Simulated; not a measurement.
ClH2InNO (charge +1)

Input file:

```
basis:
  gaussian:
    orbitals: def2-TZVPD
crystal:
  periodic: [false, false, false]
  atoms:
    - {symbol: Cl, position_ang: [-1.989421, 1.709907, -1.922738]}
    - {symbol: In, position_ang: [-1.570171, 0.476905, -0.001025]}
    - {symbol: "N", position_ang: [-0.931891, -1.956660, 2.027034]}
    - {symbol: O, position_ang: [-1.122606, -1.562284, 0.854409]}
    - {symbol: H, position_ang: [-1.732479, -2.228559, 2.605940]}
    - {symbol: H, position_ang: [0.011644, -1.922159, 2.425222]}
total_charge: 1
hamiltonian:
  xc: pbe0
output: {forces: true, orbitals: {seedname: orbitals}}
```

Launched as:

```sh
dft run input.yaml --threads 2 --pin off --max-ram 4350MiB --events-out events.jsonl --progress --plain --runs-dir runs
```

Geometry: PBE0-D3(BJ)/def2-SVP; core potentials replace the inner electrons of In.

Level of theory: isolated molecule in a Gaussian basis; Kohn-Sham density functional theory, functional PBE0.

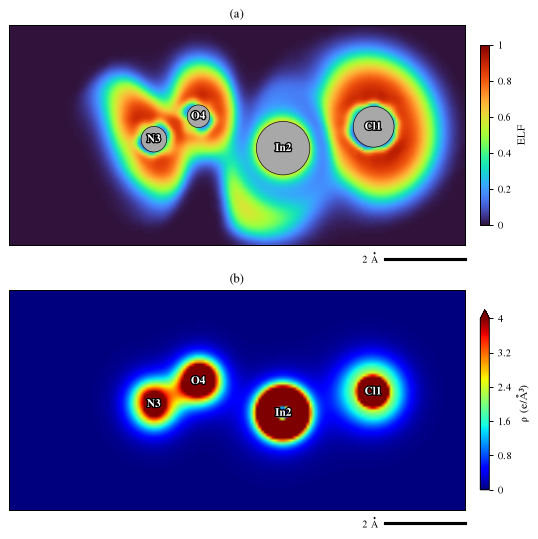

Figure 1. (a) ELF; (b) electron density on the plane of atoms Cl1, In2 and O4. Grey discs cover the atomic cores in the ELF map.

What do the fields say about this system?

Answer. The plane passes through Cl, In, N and O nuclei. N–O (1.25 Å): ρ at the midpoint is about 3.2 e/Å³; the ELF peaks at about 0.85 between the atoms: localised, covalent bonding. In–O (2.26 Å): ρ is about 0.45 e/Å³ halfway; the ELF peaks at about 0.80 in the valence shell of O, 0.6 Å from its nucleus, and drops to about 0.15 between the two atoms. In–Cl (2.32 Å): ρ is about 0.6 e/Å³ halfway; the ELF peaks at about 0.75 in the valence shell of Cl, 0.8 Å from its nucleus, and drops to about 0.20 between the two atoms. The ELF also peaks beside N3, Cl1 and O4, away from the bonds: lone-pair regions.

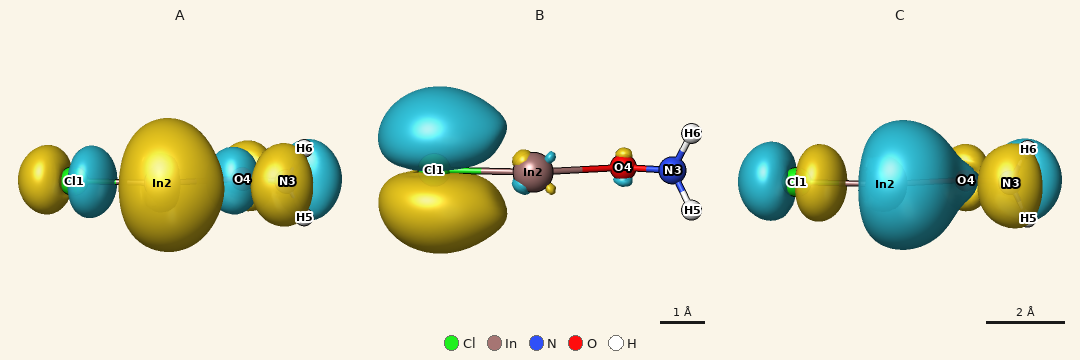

Figure 2. Three frontier orbitals at ±0.08 Å⁻³ᐟ² (yellow and cyan are the two phases), in no order.

Order the three orbitals by energy and name them.

Answer. B is the HOMO−1 (−13.45 eV). It lies mainly on Cl1 (about 90 %) and In2 (about 10 %); largely a lone pair of Cl1. C is the HOMO (−12.14 eV). Its weight (Hirshfeld) is mainly on In2 (about 35 %), N3 (about 30 %), Cl1 (about 20 %) and O4 (about 15 %). A is the LUMO (−9.32 eV). It lies mainly on In2 (about 35 %), O4 (about 30 %), N3 (about 20 %) and Cl1 (about 15 %).

What is the HOMO–LUMO gap?

Answer. 2.82 eV between the orbital energies.

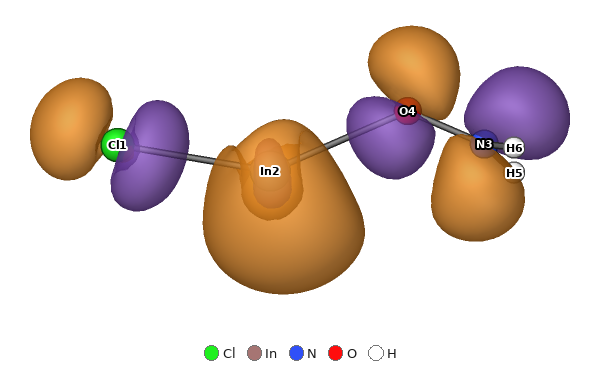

Figure 3. The LUMO at ±0.1 Å⁻³ᐟ² (orange and purple are the two phases), seen from one side.

What is the character of this orbital?

Answer. It lies mainly on In2 (about 35 %), O4 (about 30 %), N3 (about 20 %) and Cl1 (about 15 %). Its energy is −9.32 eV.

The run behind this (6 atoms in its input) took 3.9 s (wall time) on 2 threads of Intel Xeon 6975P-C (Granite Rapids). The host was shared with other jobs. The program was a development build.
